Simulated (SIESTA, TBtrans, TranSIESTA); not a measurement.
# B chain with one bond drawn out by 0.9 Å: electron transport, part 2 of 4

Aim: the current through B chain with one bond drawn out by 0.9 Å as the bias grows, with the potential solved under bias. The current runs along the third cell vector; the first and last atoms are layers of the leads.

SIESTA 5.4.2, TranSIESTA 5.4.2 and TBtrans 5.4.2; PBE, numerical atomic orbitals (SZP), PseudoDojo norm-conserving files converted to PSML; Green functions with half-infinite leads (the session's first sound run).

So far. Step 2 (Bulk run of the lead): SIESTA lists orbital radii in bohr. The longest on the lead's atoms, 6.39 bohr, is 3.38 Å, so two such orbitals overlap up to 6.77 Å; the nearest atoms of layers two apart are 9.30 Å apart. The projectors of the pseudopotentials let the Hamiltonian reach a little farther than the overlap. Step 3 (Self-consistent junction, 0 V, case first run): The open region is not held to a fixed charge; it ends 7.0e-5 electron over neutrality, which is small.

### Step 4. T(E) at 0 V, case first run

This step: PBE, numerical atomic orbitals (SZP), PseudoDojo norm-conserving files converted to PSML; open system by non-equilibrium Green functions (TBtrans 5.4.2).

With the Hamiltonian fixed, the transmission follows on an energy grid along the real axis; no further self-consistency is needed.

TBT.fdf

```
TS.Voltage 0 eV
%block TBT.k
  1 0 0 0.0
  0 1 0 0.0
  0 0 1 0.0
%endblock TBT.k
%block TBT.Contour.line
  from -2.0125 eV to 2.0125 eV
  delta 0.025 eV
  method mid-rule
%endblock TBT.Contour.line
TBT.T.Bulk true
TBT.DOS.Gf true
TBT.T.Eig 3
TBT.Elecs.Eta 0.0001 eV
TBT.DOS.A true
TBT.Current.Orb true
%include DEV.fdf
```

Launch:

```bash
$ OMP_NUM_THREADS=1 mpirun -n 2 tbtrans TBT.fdf > main.tbt0.out
```

Log:

```text
[set-up: chosen lines alone; mixer, timer, moment and ruler lines and repeats of a warning are left out throughout]
                           *  WELCOME TO TBtrans  *
reinit: Reading from file TBT.fdf
reinit: System Label: DEV
tbt: Number of transport k-points = 1
tbt: Electronic temperature (reference)             =  300.0000 K
tbt: No applied bias
tbt:           >> Electrodes <<
tbt: >> Left
tbt:   Chemical shift                               =    0.000000 eV
tbt:   Electronic temperature                       =  300.000000 K
tbt:   Electrode self-energy imaginary Eta          =  0.1000E-03 eV
tbt: >> Right
tbt:   Chemical shift                               =    0.000000 eV
tbt:   Electronic temperature                       =  300.000000 K
tbt:   Electrode self-energy imaginary Eta          =  0.1000E-03 eV
ts:              >> TBtrans contour <<
 Left principal cell is perfect!
 Right principal cell is perfect!
Region (4): [A]-device
  [ 6 -- 9 ]
  [ 1 -- 5 ]
  [ 6 -- 9 ]
  [ 10 -- 14 ]
  [ 6 -- 9 ]
Region (2): [TRI] device region
tbt: [memory] sum of electrode and sparse: 442.688 kB
tbt: Estimated file size of DEV.TBT.nc: 929.734 kB
[...]
Currents (ensure entire Fermi function window):
Left -> Right, V [V] / I [A]:  0.00000     V /  0.00000     A
Left -> Right, V [V] / P [W]:  0.00000     V /  0.00000     W
```

Run time: 1.5 s. Hardware: 2 MPI ranks of Arm Neoverse V1, shared host; peak memory 0.17 GiB.

Numbers from this step:

| Item | Value |
| --- | --- |
| transmission at the Fermi level | 0.7189 |
| open channels of the lead | 1.999 |
| conductance | 0.7184 G₀ |
| thermopower | 0.7583 μV/K |

One spin; set to 0 where a lead has no channel. Transmission against energy, zero at the Fermi level:

```tsv
energy (eV)	transmission
-2.000	0
-1.800	0
-1.600	0
-1.400	0
-1.200	0
-1.000	0
-0.800	0.258
-0.600	0.574
-0.400	0.691
-0.200	0.724
-0.150	0.725
0.000	0.719
0.200	0.698
0.400	0.671
0.600	0.643
0.800	0.618
1.000	0.596
1.200	0.578
1.400	0.563
1.600	0.552
1.800	0.544
2.000	0.539
```

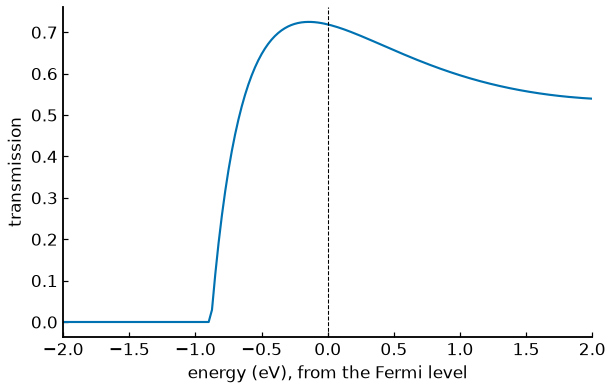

Transmission, plotted against energy.

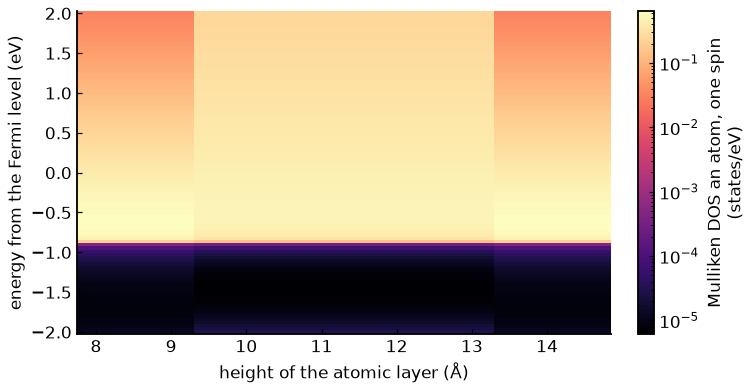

Mulliken DOS an atom, one spin over height of the atomic layer and energy from the Fermi level.

One spin. Open channels of the lead against energy, zero at the Fermi level:

```tsv
energy (eV)	open channels of the lead
-1.000	2.5e-8
-0.800	2.00
-0.600	2.00
-0.400	2.00
-0.200	2.00
0.000	2.00
0.200	2.00
0.400	2.00
0.600	2.00
0.800	2.00
1.000	2.00
1.200	2.00
1.400	2.00
1.600	2.00
1.800	2.00
2.000	2.00
```

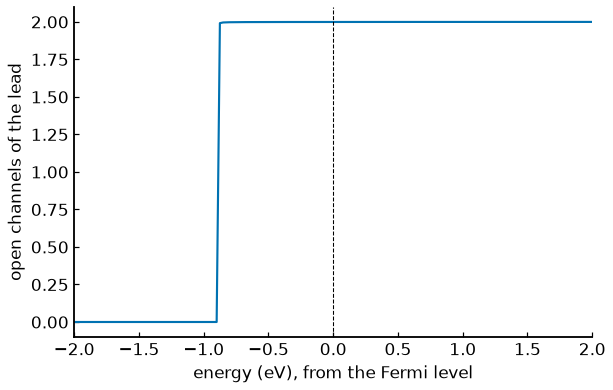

Open channels of the lead, plotted against energy.

One spin; device region. Density of states, device against energy, zero at the Fermi level; read off at these points:

```tsv
energy (eV)	density of states, device (states/eV)
-1.000	1.8e-4
-0.750	2.08
-0.600	2.25
-0.500	2.21
-0.250	1.96
0.000	1.68
0.250	1.43
0.500	1.22
0.750	1.04
1.000	0.894
1.250	0.776
1.500	0.684
1.750	0.612
2.000	0.557
```

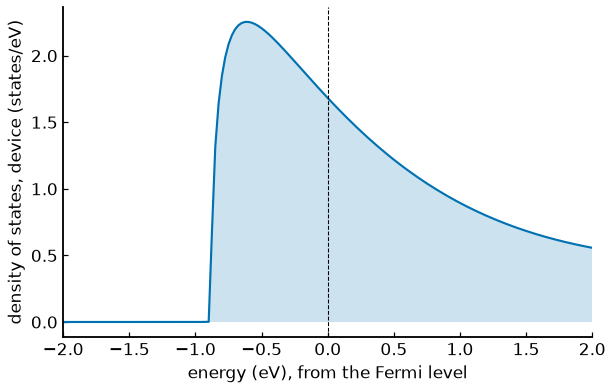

Density of states, device against energy.

The eigenchannel transmission by energy, zero at the Fermi level:

```tsv
energy (eV)	channel 1	channel 2	channel 3
-2.000	1.3e-9	1.1e-14	1.1e-14
-1.800	3.2e-10	7.3e-14	7.3e-14
-1.600	1.3e-10	4.5e-13	4.5e-13
-1.400	6.3e-11	3.0e-12	3.0e-12
-1.200	3.7e-11	2.8e-11	2.8e-11
-1.000	8.4e-10	8.4e-10	2.5e-11
-0.800	0.129	0.129	1.8e-11
-0.600	0.287	0.287	1.3e-11
-0.400	0.345	0.345	1.1e-11
-0.200	0.362	0.362	9.3e-12
0.000	0.359	0.359	8.3e-12
0.200	0.349	0.349	7.7e-12
0.400	0.335	0.335	7.4e-12
0.600	0.322	0.322	7.4e-12
0.800	0.309	0.309	7.7e-12
1.000	0.298	0.298	8.3e-12
1.200	0.289	0.289	9.4e-12
1.400	0.282	0.282	1.1e-11
1.600	0.276	0.276	1.4e-11
1.800	0.272	0.272	1.9e-11
2.000	0.270	0.270	2.8e-11
```

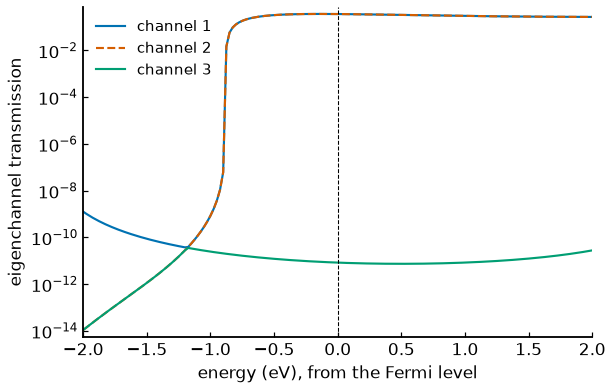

Eigenchannel transmission, plotted against energy.

The conductance is 0.718 G0. The largest eigenchannels at the Fermi level pass 0.36 and 0.36. By hand: With G0 = 2e²/h = 77.48 µS, G = 0.718 × 77.48 µS = 55.7 µS, a resistance of 18.0 kΩ. Mott's formula S = −(π²k²T/3e) d ln T/dE has the factor 7.33 µV/K × eV at 300 K; T(−0.05 eV) = 0.7222 and T(+0.05 eV) = 0.7146 give a slope of -0.106 per eV and S ≈ 0.780 µV/K, against 0.758 from the full integral. The shot noise follows from the channels: F = ΣT(1 − T)/ΣT = 0.460 / 0.719 = 0.64.

### Step 5. Self-consistent junction under bias, bias 0.1 V

This step: PBE, numerical atomic orbitals (SZP), PseudoDojo norm-conserving files converted to PSML; open system by non-equilibrium Green functions (TranSIESTA 5.4.2).

The lower lead's level is set to +0.05 eV and the upper one's to -0.05 eV. The run starts from the density of the voltage before, since a large jump in bias often fails to converge.

DEV.fdf

```
SystemLabel DEV
NumberOfAtoms 14
NumberOfSpecies 1
%block ChemicalSpeciesLabel
  1 5 B
%endblock ChemicalSpeciesLabel
LatticeConstant 1.0 Ang
%block LatticeVectors
  9.000000 0.000000 0.000000
  0.000000 9.000000 0.000000
  0.000000 0.000000 22.600000
%endblock LatticeVectors
AtomicCoordinatesFormat Ang
%block AtomicCoordinatesAndAtomicSpecies
  4.500000 4.500000 0.775000 1
  4.500000 4.500000 2.325000 1
  4.500000 4.500000 3.875000 1
  4.500000 4.500000 5.425000 1
  4.500000 4.500000 6.975000 1
  4.500000 4.500000 8.525000 1
  4.500000 4.500000 10.075000 1
  4.500000 4.500000 12.525000 1
  4.500000 4.500000 14.075000 1
  4.500000 4.500000 15.625000 1
  4.500000 4.500000 17.175000 1
  4.500000 4.500000 18.725000 1
  4.500000 4.500000 20.275000 1
  4.500000 4.500000 21.825000 1
%endblock AtomicCoordinatesAndAtomicSpecies
XC.Functional GGA
XC.Authors PBE
PAO.BasisSize SZP
PAO.EnergyShift 0.01 Ry
PAO.SplitNorm 0.15
Mesh.Cutoff 250 Ry
ElectronicTemperature 300 K
Spin non-polarized
MaxSCFIterations 120
SCF.MustConverge true
SCF.DM.Tolerance 0.002
SCF.H.Tolerance 0.03 eV
TS.SCF.DM.Tolerance 0.0001
TS.SCF.H.Tolerance 3.675e-04 Ry
SCF.Mixer.Method Pulay
SCF.Mixer.Weight 0.1
SCF.Mixer.History 4
WriteMullikenPop 1
%block kgrid.MonkhorstPack
  1 0 0 0.0
  0 1 0 0.0
  0 0 7 0.0
%endblock kgrid.MonkhorstPack
%block TS.Elecs
  Left
  Right
%endblock TS.Elecs
%block TS.Elec.Left
  HS ELEC.TSHS
  chemical-potential Left
  semi-inf-direction -A3
  electrode-position 1
  bulk true
  Eta 0.0001 eV
  Out-of-core true
  tbt.Out-of-core false
%endblock TS.Elec.Left
%block TS.Elec.Right
  HS ELEC.TSHS
  chemical-potential Right
  semi-inf-direction +A3
  electrode-position end -1
  bulk true
  Eta 0.0001 eV
  Out-of-core true
  tbt.Out-of-core false
%endblock TS.Elec.Right
%block TS.ChemPots
  Left
  Right
%endblock TS.ChemPots
%block TS.ChemPot.Left
  mu V/2
  contour.eq
    begin
      C-Left
      T-Left
    end
%endblock TS.ChemPot.Left
%block TS.Contour.C-Left
  part circle
  from -30.0 eV + V/2 to -10 kT + V/2
  points 25
  method g-legendre
%endblock TS.Contour.C-Left
%block TS.Contour.T-Left
  part tail
  from prev to inf
  points 10
  method g-fermi
%endblock TS.Contour.T-Left
%block TS.ChemPot.Right
  mu -V/2
  contour.eq
    begin
      C-Right
      T-Right
    end
%endblock TS.ChemPot.Right
%block TS.Contour.C-Right
  part circle
  from -30.0 eV - V/2 to -10 kT - V/2
  points 25
  method g-legendre
%endblock TS.Contour.C-Right
%block TS.Contour.T-Right
  part tail
  from prev to inf
  points 10
  method g-fermi
%endblock TS.Contour.T-Right
TS.Elecs.Neglect.Principal true
TS.Contours.Eq.Pole 2.5 eV
%block TS.Contours.nEq
  neq
%endblock TS.Contours.nEq
%block TS.Contour.nEq.neq
  part line
  from -|V|/2 - 5 kT to |V|/2 + 5 kT
  delta 0.02 eV
  method mid-rule
%endblock TS.Contour.nEq.neq
SaveElectrostaticPotential true
DM.UseSaveDM true
SolutionMethod transiesta
TS.Voltage 0.1 eV
TS.SCF.dQ.Converge false
TS.Contours.nEq.Eta 0.005 eV
```

Launch:

```bash
$ OMP_NUM_THREADS=1 mpirun -n 2 siesta DEV.fdf > main.scf0.1.out
```

Log:

```text
[set-up: chosen lines alone; mixer, timer, moment and ruler lines and repeats of a warning are left out throughout]
                           *  WELCOME TO SIESTA  *
reinit: Reading from file DEV.fdf
reinit: System Label: DEV
# WARNING: This information might be incomplete!
siesta: System type = chain
initatomlists: Number of atoms, orbitals, and projectors:     14   126   112
redata: Spin configuration                          = none
redata: Mesh Cutoff                                 =   250.0000 Ry
redata: Max. number of SCF Iter                     =      120
Total number of electrons:    42.000000
siesta: k-grid: Number of k-points = 4
ts: Voltage                                         =    0.1000 Volts
ts: Electronic temperature                          =  300.000000 K
ts: Solution method                                 =    BTD
ts:           >> Electrodes <<
ts: >> Left
ts:   Semi-infinite direction for electrode         = negative wrt. E3
ts:   Chemical shift                                =    0.050000 eV
ts:   Electronic temperature                        =  300.000000 K
ts:   Bulk H, S in electrode region                 =    T
ts: >> Right
ts:   Semi-infinite direction for electrode         = positive wrt. E3
ts:   Chemical shift                                =   -0.050000 eV
ts:   Electronic temperature                        =  300.000000 K
ts:   Bulk H, S in electrode region                 =    T
ts:            >> Residual contour <<
ts:    Number of poles                              =   16
ts:    Number of poles                              =   16
ts:          >> Equilibrium contour <<
ts:         >> non-Equilibrium contour <<
 Left principal cell is perfect!
 Right principal cell is perfect!
Attempting to read DM, EDM from TSDE file... Succeeded...
                     *  WELCOME TO TRANSIESTA  *
InitMesh: MESH = 90 x 90 x 216 = 1749600
InitMesh: Mesh cutoff (required, used) =   250.000   252.460 Ry
[...]
transiesta: Charge distribution, target =     42.00000
Total charge                  [Q]  :     42.00093
Device                        [D]  :     10.80778
Left                          [E1] :    13.94415
Left                 / device [C1] :     1.14008
Right                         [E2] :    13.94415
Right                / device [C2] :     1.14008
Other                         [O]  :      1.02469
Excess charge                [dQ]  :  9.27273E-04
ts-q:         D        E1        C1        E2        C2         dQ
ts-q:    10.791    13.944     1.147    13.944     1.129 -0.209E-01
[...]
iscf     Eharris(eV)        E_KS(eV)     FreeEng(eV)     dDmax    Ef(eV) dHmax(eV)
ts-scf:    1    -1562.985458    -1563.251802    -1563.251802  0.014612 -6.560800  0.779224
ts-q:    10.845    13.944     1.132    13.944     1.152  0.421E-01
ts-scf:    2    -1564.029031    -1563.718291    -1563.718291  0.026427 -6.560800  0.896744
ts-q:    10.790    13.944     1.138    13.944     1.140 -0.195E-01
ts-scf:    3    -1562.858491    -1563.315867    -1563.315867  0.014734 -6.560800  0.144731
ts-q:    10.808    13.944     1.139    13.944     1.140  0.980E-03
ts-scf:    4    -1563.612455    -1563.463126    -1563.463126  0.001882 -6.560800  0.010037
ts-q:    10.807    13.944     1.139    13.944     1.140 -0.608E-03
ts-scf:    5    -1563.441763    -1563.452576    -1563.452576  0.000232 -6.560800  0.006308
ts-q:    10.808    13.944     1.140    13.944     1.140  0.190E-03
ts-scf:    6    -1563.464315    -1563.458387    -1563.458387  0.000115 -6.560800  0.001806
ts-q:    10.808    13.944     1.140    13.944     1.140  0.169E-03
ts-scf:    7    -1563.458043    -1563.458216    -1563.458216  0.000108 -6.560800  0.001328
ts-q:    10.807    13.944     1.139    13.944     1.140  0.130E-03
ts-scf:    8    -1563.457476    -1563.457847    -1563.457847  0.000281 -6.560800  0.000519
ts-q:    10.808    13.944     1.139    13.944     1.140  0.157E-03
ts-scf:    9    -1563.458344    -1563.458094    -1563.458094  0.000012 -6.560800  0.000221
SCF Convergence by DM+H criterion
max |DM_out - DM_in|         :     0.0000122637
max |H_out - H_in|      (eV) :     0.0002210896
     Q(TS) - Q(dev)          :     0.0001570569
SCF cycle converged after 9 iterations
[...]
siesta: E_KS(eV) =            -1080.1419
[...]
Max    5.635594    constrained
[...]
Max    5.635594    constrained
[...]
transiesta: Charge distribution, target =     42.00000
Total charge                  [Q]  :     42.00016
Device                        [D]  :     10.80751
Left                          [E1] :    13.94415
Left                 / device [C1] :     1.13942
Right                         [E2] :    13.94415
Right                / device [C2] :     1.14025
Other                         [O]  :      1.02469
Excess charge                [dQ]  :  1.57057E-04
[...]
siesta: Final energy (eV):
siesta:  Band Struct. =    -444.945050
siesta:       Kinetic =     607.343470
siesta:       Hartree =    1093.886897
siesta:         Edftu =       0.000000
siesta:       Eso     =       0.000000
siesta:    Ext. field =       0.000000
siesta:         Exch. =    -371.134223
siesta:         Corr. =     -41.469386
siesta:     Bulk bias =       0.000000
siesta:   Exch.-corr. =    -412.603609
siesta:  Ion-electron =   -2760.294263
siesta:       Ion-ion =     391.525598
siesta:       Ekinion =       0.000000
siesta: D3 dispersion =       0.000000
siesta:         Total =   -1080.141905
ts:         E-dN  =       0.000689
ts:     Band Stru =    -138.281059
ts:       Kinetic =     178.644854
ts:      Ion-elec =   -2814.911835
ts:         Total =   -1563.458094
siesta:         Fermi =      -6.560800
siesta: Atomic forces (eV/Ang):
siesta:      1    0.000000    0.000000    0.051710
siesta:      2   -0.000000    0.000000    0.028217
siesta:      3    0.000000    0.000000   -0.206778
siesta:      4   -0.000000    0.000000    0.056970
siesta:      5   -0.000000    0.000000    0.667958
siesta:      6    0.000000    0.000000   -0.854615
siesta:      7    0.000000   -0.000000    5.554441
siesta:      8   -0.000000    0.000000   -5.635594
siesta:      9   -0.000000   -0.000000    0.936372
siesta:     10    0.000000   -0.000000   -0.650745
siesta:     11    0.000000    0.000000   -0.070839
siesta:     12   -0.000000   -0.000000    0.211678
siesta:     13    0.000000    0.000000   -0.016548
siesta:     14   -0.000000   -0.000000   -0.115382
siesta: ----------------------------------------
siesta:    Tot   -0.000000    0.000000   -0.043155
[...]
WARNING: BASIS_ENTHALPY and BASIS_HARRIS_ENTHALPY files are deprecated. They will be removed in future releases.
[...]
Mulliken Atomic Populations:
Atom #   charge [q] valence [e]  Species
     1    -0.000322    3.000322  B
     2    -0.006037    3.006037  B
     3     0.002608    2.997392  B
     4     0.012260    2.987740  B
     5    -0.034708    3.034708  B
     6    -0.080037    3.080037  B
     7     0.102621    2.897379  B
     8     0.106133    2.893867  B
     9    -0.076058    3.076058  B
    10    -0.035341    3.035341  B
    11     0.012487    2.987513  B
    12     0.002597    2.997403  B
    13    -0.006037    3.006037  B
    14    -0.000322    3.000322  B
--------------------
 Total    -0.000157
[...]
dhscf: Vacuum level (max, mean) =    0.001370   -0.127160 eV
[...]
Job completed
Job completed
```

Run time: 12 s. Hardware: 2 MPI ranks; peak memory 0.59 GiB.

This step gave:

| Item | Value |
| --- | --- |
| excess charge of the open region | 1.57e-4 e |

Electrostatic, mean over the points within 1.5 Å of the atoms' projections. Table of potential energy less that at 0 V, bias 0.1 V by z:

```tsv
z (Å)	potential energy less that at 0 V, bias 0.1 V (eV)
0	0.0500
2	0.0453
4	0.0413
6	0.0408
8	0.0445
10	0.0431
12	-0.0111
14	-0.0446
16	-0.0410
18	-0.0407
20	-0.0444
22	-0.0490
```

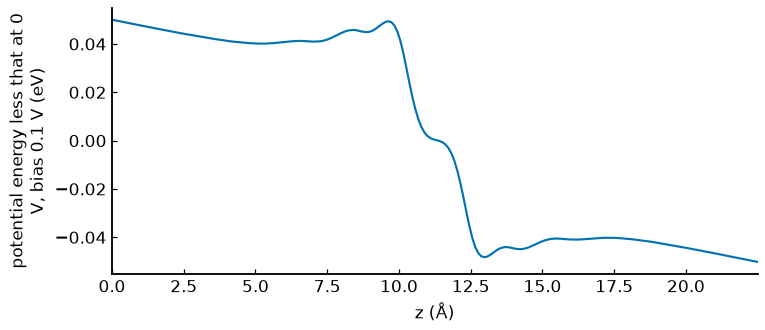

Potential energy less that at 0 V, bias 0.1 V, plotted against z.

The open region is not held to a fixed charge; it ends 1.6e-4 electron over neutrality, which is small.

### Step 6. Transmission and current under bias, bias 0.1 V

This step: PBE, numerical atomic orbitals (SZP), PseudoDojo norm-conserving files converted to PSML; open system by non-equilibrium Green functions (TBtrans 5.4.2).

The transmission is formed anew from the Hamiltonian under bias, and the current is its integral weighted by the difference of the leads' Fermi functions.

TBT.fdf, as its differences from that of step 4:

```diff
@@ -1,2 +1,2 @@
-TS.Voltage 0 eV
+TS.Voltage 0.1 eV
 %block TBT.k
```

Launch:

```bash
$ OMP_NUM_THREADS=1 mpirun -n 2 tbtrans TBT.fdf > main.tbt0.1.out
```

Log:

```text
[set-up: chosen lines alone; mixer, timer, moment and ruler lines and repeats of a warning are left out throughout]
                           *  WELCOME TO TBtrans  *
reinit: Reading from file TBT.fdf
reinit: System Label: DEV
tbt: Number of transport k-points = 1
tbt: Electronic temperature (reference)             =  300.0000 K
tbt: Voltage                                        =    0.1000 Volts
tbt:           >> Electrodes <<
tbt: >> Left
tbt:   Chemical shift                               =    0.050000 eV
tbt:   Electronic temperature                       =  300.000000 K
tbt:   Electrode self-energy imaginary Eta          =  0.1000E-03 eV
tbt: >> Right
tbt:   Chemical shift                               =   -0.050000 eV
tbt:   Electronic temperature                       =  300.000000 K
tbt:   Electrode self-energy imaginary Eta          =  0.1000E-03 eV
ts:              >> TBtrans contour <<
 Left principal cell is perfect!
 Right principal cell is perfect!
Region (4): [A]-device
  [ 6 -- 9 ]
  [ 1 -- 5 ]
  [ 6 -- 9 ]
  [ 10 -- 14 ]
  [ 6 -- 9 ]
Region (2): [TRI] device region
tbt: [memory] sum of electrode and sparse: 442.688 kB
tbt: Estimated file size of DEV.TBT.nc: 929.734 kB
[...]
Currents (ensure entire Fermi function window):
Left -> Right, V [V] / I [A]: 0.100000     V / 0.278383E-05 A
Left -> Right, V [V] / P [W]: 0.100000     V / -.140077E-06 W
```

Run time: 1.5 s. Hardware: 2 MPI ranks; peak memory 0.18 GiB.

Numbers from this step:

```
transmission at the Fermi level : 0.7192
current                         : 5.57e-6 A, both spins
```

One spin; bias 0.1 V; set to 0 where a lead has no channel. The transmission by energy, zero at the mean Fermi level:

```tsv
energy (eV)	transmission
-2.000	0
-1.800	0
-1.600	0
-1.400	0
-1.200	0
-1.000	0
-0.800	0.213
-0.600	0.572
-0.400	0.691
-0.200	0.724
-0.150	0.725
0.000	0.719
0.200	0.698
0.400	0.671
0.600	0.643
0.800	0.618
1.000	0.596
1.200	0.578
1.400	0.563
1.600	0.552
1.800	0.545
2.000	0.540
```

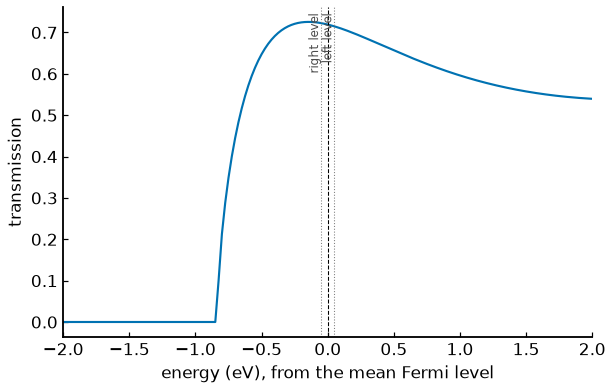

Transmission, plotted against energy.

The current is 5.57 μA for both spins, so I/V is 0.719 G0. TBtrans prints one spin, half of that. By hand: Landauer's sum over the window from -0.05 to 0.05 eV: T at five even points is 0.723, 0.721, 0.719, 0.717, 0.715, Simpson's rule gives a mean of 0.719, and I ≈ 77.48 µS × 0.719 × 0.1 V = 5.57 μA, with sharp Fermi edges.

(Part 2 of 4 ends here.)

[Logs are printed without paths, hosts, clocks, repeated set-up lines and the standing remarks that a program may print on its own settings, such as how far it seeks lower states.]

[Hosts, paths, dates, database ids (printed as entryN), source tags and the programs' standing remarks are cut or masked in the printed files.]

[The hand estimate by Mott's formula is printed only where it lies within 25 % of the full integral.]
